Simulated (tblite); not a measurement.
## C₃H₁₀BrNOSi: molecular dynamics (part 1 of 2)

The run: molecular dynamics of C₃H₁₀BrNOSi. Method and program: GFN1-xTB, R-SCC (tblite 0.8.0).

The geometry comes from this level: PBE0-D4/def2-TZVP.

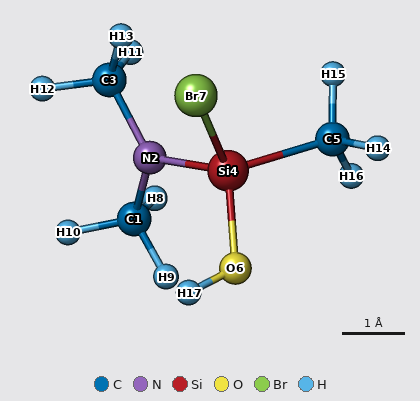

*The input geometry (ball-and-stick view, seen at a tilt; atoms are numbered from 1 in the order of the input).*

Bond lengths as drawn: Br–Si 2.24 Å, C–H 1.09 to 1.10 Å, C–N 1.44 to 1.45 Å, C–Si 1.85 Å, H–O 0.96 Å, N–Si 1.71 Å and O–Si 1.64 Å.

The input (calc.py)
```python
import json
import numpy as np
from ase import Atom, Atoms
from tblite.ase import TBLite
from ase.units import kJ, mol as mol_
from ase.units import Debye
from ase import units
from ase.md.velocitydistribution import MaxwellBoltzmannDistribution, Stationary, ZeroRotation
from ase.md.verlet import VelocityVerlet

mol = Atoms([
    Atom("C", (-0.095900, -0.341900, -1.805700)),
    Atom("N", (0.224200, -0.593400, -0.417700)),
    Atom("C", (-0.065100, -1.945600, -0.006300)),
    Atom("Si", (0.503900, 0.703900, 0.656300)),
    Atom("C", (-0.986200, 1.491500, 1.417100)),
    Atom("O", (1.299000, 1.905000, -0.123900)),
    Atom("Br", (1.773800, -0.093900, 2.326400)),
    Atom("H", (-1.158800, -0.523500, -2.019400)),
    Atom("H", (0.131400, 0.690600, -2.074500)),
    Atom("H", (0.488900, -0.998600, -2.462300)),
    Atom("H", (-1.132800, -2.185800, -0.109500)),
    Atom("H", (0.495600, -2.662300, -0.619300)),
    Atom("H", (0.222100, -2.103400, 1.033500)),
    Atom("H", (-0.701000, 2.286500, 2.108300)),
    Atom("H", (-1.573900, 0.751000, 1.963800)),
    Atom("H", (-1.617000, 1.921600, 0.634100)),
    Atom("H", (2.172700, 1.697700, -0.460900)),
])
start = mol.get_positions()

mol.calc = TBLite(method="GFN1-xTB", multiplicity=1, verbosity=0)
MaxwellBoltzmannDistribution(mol, temperature_K=600, rng=np.random.default_rng(55))
Stationary(mol)
ZeroRotation(mol)
dyn = VelocityVerlet(mol, timestep=0.5 * units.fs, trajectory="md.traj", logfile="-", loginterval=6)
dyn.run(120)
print(f"E: {mol.get_potential_energy() / (kJ / mol_):.6f} kJ/mol")
print(f"Dipole: {np.linalg.norm(mol.get_dipole_moment()) / Debye:.4f} D")
for a, q in zip(mol, mol.get_charges()):
    print(f"{a.symbol}{a.index + 1} {q:+.4f}")
print("Final positions (angstrom):")
for a in mol:
    print(f"{a.symbol:<2} {a.x:12.6f} {a.y:12.6f} {a.z:12.6f}")
json.dump(dict(energy=mol.get_potential_energy(), forces=mol.get_forces().tolist(), dipole=mol.get_dipole_moment().tolist(), charges=mol.get_charges().tolist(),
               symbols=mol.get_chemical_symbols(), start=start.tolist(), final=mol.positions.tolist()), open("results.json", "w"))
```

Hardware: 1 thread of Intel Xeon @ 2.70GHz, 189 GiB of memory available, shared host.

Command:
```bash
python calc.py
```

What the program printed
```
Time[ps]      Etot[eV]     Epot[eV]     Ekin[eV]    T[K]
0.0000        -692.1088    -694.0419       1.9331   879.7
0.0030        -692.0968    -693.3091       1.2123   551.7
0.0060        -692.1037    -693.5562       1.4525   661.0
0.0090        -692.0968    -693.2942       1.1974   544.9
0.0120        -692.1040    -693.6820       1.5780   718.1
0.0150        -692.1004    -693.3799       1.2795   582.3
0.0180        -692.1036    -693.5269       1.4233   647.7
0.0210        -692.1013    -693.5188       1.4175   645.1
0.0240        -692.0995    -693.4776       1.3781   627.2
0.0270        -692.1034    -693.4658       1.3624   620.0
0.0300        -692.1010    -693.2685       1.1675   531.3
0.0330        -692.1064    -693.5631       1.4568   662.9
0.0360        -692.0983    -693.0103       0.9121   415.1
0.0390        -692.1022    -693.0080       0.9058   412.2
0.0420        -692.1013    -692.8987       0.7975   362.9
0.0450        -692.1068    -693.2928       1.1861   539.7
0.0480        -692.1000    -692.9873       0.8873   403.8
0.0510        -692.1003    -692.9808       0.8805   400.7
0.0540        -692.1006    -693.0695       0.9689   440.9
0.0570        -692.1022    -693.2709       1.1687   531.8
0.0600        -692.1030    -693.3419       1.2389   563.8
E: -66897.321905 kJ/mol
Dipole: 3.5064 D
C1 +0.0494
N2 -0.3404
C3 +0.0396
Si4 +0.4643
C5 -0.1493
O6 -0.5142
Br7 -0.1128
H8 +0.0204
H9 +0.0258
H10 +0.0209
H11 +0.0170
H12 +0.0178
H13 +0.0252
H14 +0.0264
H15 +0.0328
H16 +0.0136
H17 +0.3635
Final positions (angstrom):
C     -0.196185    -0.575269    -1.865652
N      0.127697    -0.492623    -0.369529
C      0.348870    -1.914992     0.180069
Si     0.554388     0.881023     0.629853
C     -0.882576     1.797235     1.467045
O      1.313418     2.078677    -0.184697
Br     1.694578    -0.244377     2.304116
H     -0.681359    -1.533655    -2.073571
H     -0.742642     0.312271    -2.180817
H      0.716367    -0.569023    -2.438346
H     -0.252507    -2.622607    -0.374342
H      1.360648    -2.254169     0.045905
H      0.156950    -1.898249     1.257766
H     -1.281865     2.566317     0.744699
H     -0.428617     2.388043     2.277329
H     -1.809693     1.169801     1.987364
H      1.302728     2.924355    -0.554774
```

Trajectory as extended XYZ (Å, eV, eV/Å), 13 of the 21 frames kept, from step=0 to step=120
```
17
Properties=species:S:1:pos:R:3:forces:R:3 step=0 time_fs=0.0 energy=-694.04189 temperature=879.7
C    -0.0959   -0.3419   -1.8057   -0.2537  -0.2406  -0.9258
N     0.2242   -0.5934   -0.4177    0.0397   0.1896   0.1280
C    -0.0651   -1.9456   -0.0063   -0.2408  -0.9281  -0.1384
Si    0.5039    0.7039    0.6563    1.0908   0.4063   0.1989
C    -0.9862    1.4915    1.4171   -0.5333   0.2692   0.0764
O     1.2990    1.9050   -0.1239    0.3340  -0.6053   0.0035
Br    1.7738   -0.0939    2.3264    0.2639  -0.1609   0.3011
H    -1.1588   -0.5235   -2.0194    0.0403   0.0025   0.0571
H     0.1314    0.6906   -2.0745    0.0084  -0.0017   0.0701
H     0.4889   -0.9986   -2.4623    0.0183  -0.0136   0.0074
H    -1.1328   -2.1858   -0.1095    0.0373   0.0487   0.0032
H     0.4956   -2.6623   -0.6193    0.0125  -0.0014  -0.0311
H     0.2221   -2.1034    1.0335   -0.0026   0.0921   0.0176
H    -0.7010    2.2865    2.1083   -0.2418   0.0928   0.0845
H    -1.5739    0.7510    1.9638   -0.2258   0.1737   0.0923
H    -1.6170    1.9216    0.6341   -0.2500   0.1253   0.2076
H     2.1727    1.6977   -0.4609   -0.0972   0.5512  -0.1525
17
Properties=species:S:1:pos:R:3:forces:R:3 step=12 time_fs=6.0 energy=-693.55625 temperature=661.0
C    -0.1161   -0.4090   -1.8344    0.2713   1.9853  -0.1586
N     0.2518   -0.6069   -0.4347   -0.3302   0.1001   0.5904
C    -0.0410   -1.9636    0.0176    0.5584  -0.9152   0.3393
Si    0.5593    0.7303    0.6912   -0.9828  -0.1039  -1.8491
C    -0.9819    1.5257    1.4288   -0.0411   0.2840  -0.0434
O     1.2709    1.9503   -0.1219   -0.9685  -0.3716   0.5942
Br    1.7510   -0.1075    2.3101    1.1327  -0.5875   1.3761
H    -1.1796   -0.5919   -1.9796    0.0260  -0.7815  -0.3294
H    -0.0809    0.7109   -1.9333    0.3428  -0.8004  -0.5273
H     0.5851   -0.8820   -2.5757   -0.8295   0.1803   0.7241
H    -1.1040   -2.3063   -0.0257    0.6365   0.3613  -0.8425
H     0.6966   -2.6238   -0.5286   -1.1174   0.0719   0.5824
H     0.1359   -2.0293    1.1008    0.4445  -0.0067  -0.2157
H    -0.5491    2.4232    1.9157   -0.6468  -0.1970   0.1756
H    -1.4054    0.8393    2.2154   -0.2427   1.0207  -0.8567
H    -1.6910    1.9068    0.6348    0.2630  -0.5987   1.1951
H     2.1513    1.8469   -0.3890    1.4840   0.3590  -0.7546
17
Properties=species:S:1:pos:R:3:forces:R:3 step=18 time_fs=9.0 energy=-693.29421 temperature=544.9
C    -0.1315   -0.4264   -1.8468    0.9841   1.9550  -0.0582
N     0.2633   -0.6118   -0.4378   -0.3719  -0.0888   0.3519
C    -0.0223   -1.9764    0.0415   -0.0122  -0.9551  -2.6142
Si    0.5840    0.7432    0.7014   -1.7954  -0.1716  -2.4558
C    -0.9786    1.5525    1.4290    3.1452  -2.1077   3.5810
O     1.2584    1.9685   -0.1195    0.9335  -0.3501   0.0113
Br    1.7412   -0.1152    2.3039    1.4956  -0.8124   1.8559
H    -1.1637   -0.7097   -1.9893   -0.1879  -0.5912  -0.3157
H    -0.1429    0.7055   -1.9255    0.1805  -1.0991  -0.5942
H     0.6009   -0.8582   -2.6171   -1.0729   0.3467   1.1514
H    -1.1050   -2.3455   -0.0779    1.4275   0.6109  -0.4757
H     0.7473   -2.6669   -0.4772   -1.4436   0.5654   0.7446
H     0.1300   -1.9828    1.0618    0.5916  -0.2295   2.2443
H    -0.5561    2.4608    1.8263   -0.1143   0.6629   0.6186
H    -1.3919    0.9483    2.3003    0.2187   0.8099  -0.9901
H    -1.6885    1.8175    0.8001   -3.5777   1.0627  -2.8920
H     2.1777    1.9898   -0.3981   -0.4007   0.3920  -0.1631
17
Properties=species:S:1:pos:R:3:forces:R:3 step=30 time_fs=15.0 energy=-693.37986 temperature=582.3
C    -0.1588   -0.4367   -1.8606   -0.8163  -0.9639   1.2354
N     0.2807   -0.6213   -0.4378    0.0122   0.4766   0.1712
C     0.0188   -2.0045    0.0685    0.7736   1.6259   1.4941
Si    0.6154    0.7675    0.6982   -2.4037  -0.1401  -2.7271
C    -0.9453    1.5909    1.4599   -2.4329   1.7970  -1.0795
O     1.2524    2.0020   -0.1160   -0.5297  -0.6811   0.5039
Br    1.7266   -0.1332    2.2979    1.7012  -0.8517   2.1160
H    -1.0995   -1.0162   -2.0540    0.4070   0.7583   0.2779
H    -0.2583    0.6112   -2.0510   -0.3977   0.6245  -0.0998
H     0.5391   -0.8185   -2.5648    1.0561  -0.5073  -0.5004
H    -0.9352   -2.3211   -0.2685   -1.2990  -0.2118   0.2554
H     0.6908   -2.7393   -0.3003    1.1303  -0.4866  -0.5732
H     0.1742   -1.9592    1.2028   -0.7440  -0.3486  -1.5681
H    -0.6286    2.6390    1.7401   -0.3623  -0.6584  -0.4400
H    -1.3596    1.2407    2.3912    0.1402  -0.6808   0.4491
H    -2.0057    1.7409    0.8271    2.8570  -0.3371   1.0687
H     2.0595    2.3338   -0.4302    0.9080   0.5850  -0.5836
17
Properties=species:S:1:pos:R:3:forces:R:3 step=42 time_fs=21.0 energy=-693.51880 temperature=645.1
C    -0.1901   -0.4611   -1.8522    1.9081  -0.7782  -0.4273
N     0.2967   -0.6201   -0.4330   -0.1559   0.8432   0.2996
C     0.0709   -2.0073    0.0978   -0.5511  -0.3563  -2.2394
Si    0.6185    0.7896    0.6636   -1.6960  -0.2116  -1.1201
C    -0.9513    1.6621    1.4841    2.7872  -0.3635   2.4677
O     1.2603    2.0309   -0.1121    1.5357   1.2523  -0.8726
Br    1.7191   -0.1547    2.3005    1.0987  -0.4015   1.1754
H    -0.9852   -1.1620   -2.0583   -0.7169   0.0801   0.1445
H    -0.4495    0.5689   -2.1818    0.1786  -0.6408   0.6738
H     0.6416   -0.8472   -2.5343   -0.6929   0.6899   0.6148
H    -0.9257   -2.3075   -0.3297    0.6879  -0.1038   0.6524
H     0.8097   -2.8098   -0.2337   -0.5042   1.2598   0.0924
H     0.0411   -2.0292    1.1618   -0.0938   0.1470   0.7275
H    -0.7774    2.7211    1.5717    0.2915   0.6296   0.0155
H    -1.2460    1.3591    2.5199    0.5179  -0.1124  -0.5974
H    -1.8050    1.5826    0.9707   -3.3686  -0.4413  -2.3198
H     1.8532    2.7253   -0.5052   -1.2261  -1.4925   0.7130
17
Properties=species:S:1:pos:R:3:forces:R:3 step=48 time_fs=24.0 energy=-693.47758 temperature=627.2
C    -0.1876   -0.4803   -1.8517   -0.4707  -2.2168   1.5875
N     0.3036   -0.6122   -0.4284   -0.4520   0.8390   0.4528
C     0.0925   -2.0114    0.0882   -1.2365   2.2419   2.2615
Si    0.6116    0.7998    0.6398   -1.1985  -0.0879  -0.3666
C    -0.9421    1.6971    1.5147   -0.9716  -0.1661  -3.3233
O     1.2733    2.0508   -0.1144   -0.2833  -1.3498   0.4153
Br    1.7174   -0.1663    2.3041    0.7235  -0.0451   0.5906
H    -1.0080   -1.2110   -2.0400    0.3223   0.4060   0.2379
H    -0.5348    0.4556   -2.1707   -0.2912   1.5787   0.1375
H     0.6247   -0.7836   -2.4405    1.2063  -0.3613  -1.2879
H    -0.8521   -2.3100   -0.2714   -1.2367  -0.7042  -0.6266
H     0.8208   -2.6950   -0.1921    1.5930  -1.0429  -0.6327
H    -0.0467   -2.0547    1.2410    0.5811   0.3576  -1.7720
H    -0.8294    2.7936    1.4775   -0.0420  -0.3617   0.1198
H    -1.1144    1.3972    2.5032   -0.4444  -0.4118   1.3505
H    -1.9160    1.4725    0.8671    1.6535   0.4374   1.4300
H     1.6468    2.8063   -0.4931    0.5472   0.8870  -0.5744
```

The tblite run behind this (17 atoms in its input) took 2.7 s of wall time on one thread of Intel Xeon at 2.7 GHz. The machine was shared with other jobs, which can slow a run.
